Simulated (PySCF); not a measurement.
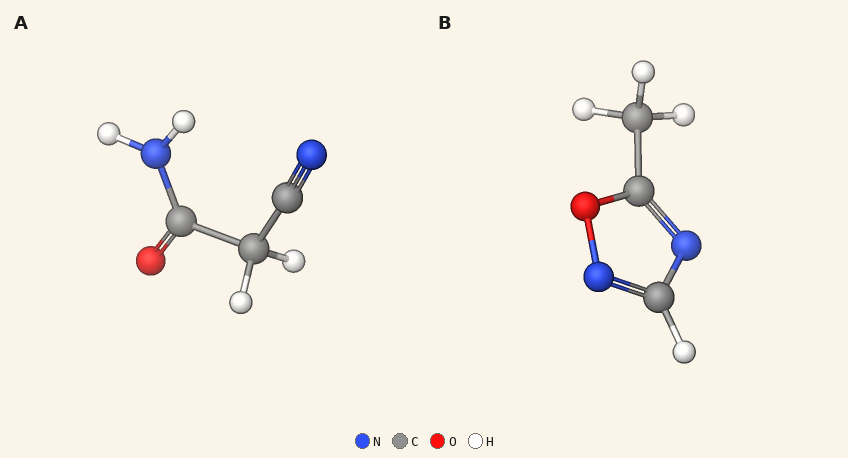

2 stationary structures of one formula. Geometries: PBE0-D3(BJ)/def2-SVP. Electronic energies: PBE0-D3(BJ)/def2-SVP (PySCF 2.14.0), without zero-point energy. No frequency run is at hand to confirm each as a minimum. Each is one conformer, not always the lowest.

How are they related?

Answer. They are constitutional isomers of C3H4N2O: A `N#CCC(N)=O`, B `Cc1ncno1`.

Which structure is the most stable?

Answer. A is lowest; B lies 101.3 kJ/mol above it.

Of two timed runs behind this (PBE0-D3(BJ)/def2-SVP geometry optimisation; inputs of 10 atoms), the shorter took 15 s of wall time and the longer 27 s, on one thread (processor not recorded).
